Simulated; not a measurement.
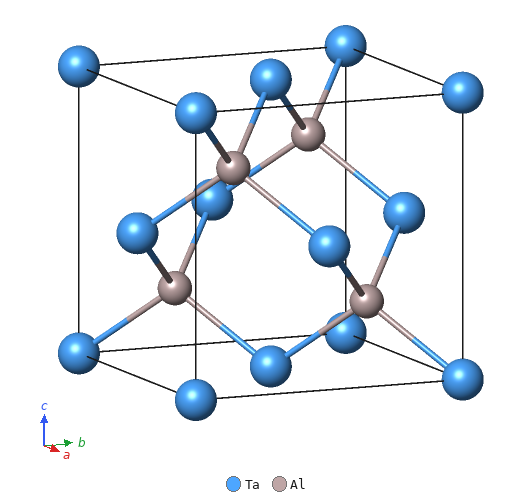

Crystal structure, ball-and-stick style, seen slightly off an axis. One conventional unit cell is outlined, and atoms on its boundary appear in each equivalent place. Cell: a = 6.00 Å, b = 6.00 Å, c = 6.00 Å, α = 90.00°, β = 90.00°, γ = 90.00°.

It goes back to a structure type filled with these elements by a generator (whether the compound takes this form wasn't checked). Earlier steps of the study may have refined or changed the cell and positions. An electronic-structure calculation with the program was run on it.

Q: Describe the crystal.

A: The structure is one of TaAl. It is face-centred cubic, space group F-43m (No. 216). In terms of structure types, this is zinc blende (sphalerite type). Cell content 4 Ta, 4 Al; Z = 4. The neighbours of Ta are four Al in a tetrahedral arrangement at about 2.6 Å. The Al atoms are each bonded to four Ta in a tetrahedral arrangement at about 2.6 Å. The bonds build a three-dimensional framework.

All computed values are from DFT PBE, scalar-relativistic, plane waves, PAW. Settings: a cutoff energy of 420 eV, k-points about 0.11 Å⁻¹ apart, Gaussian smearing of 0.1 eV, no spin polarisation.

Q: Does it come out as a metal, or with a gap?

A: A metal: bands cross the Fermi level.

Q: What does a Bader analysis give?

A: Ta -0.67 e; Al +0.67 e.

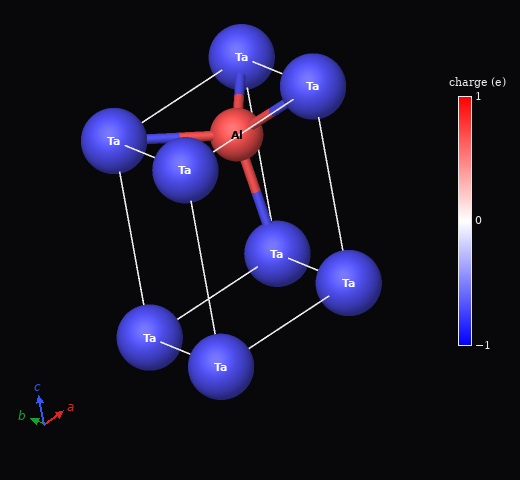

The atoms coloured by those charges. The run's cell of 2 atoms is drawn, so axes and origin can differ from the first picture.

Q: Is the structure in equilibrium?

A: Yes. All forces vanish to within 0.01 eV/Å. The pressure is 0.0 GPa, close to zero.

Run time: the PBE single point behind this (2 atoms in its input) took 48 s (wall time) on one thread of Intel Xeon Platinum 8488C (Sapphire Rapids), with a peak memory of 0.48 GiB. The command was `dft run input.yaml --threads 1 --pin off --max-ram 2560MiB --backend cpu --events-out ev --progress --plain --runs-dir out`. The host was shared, and the program was a development build.
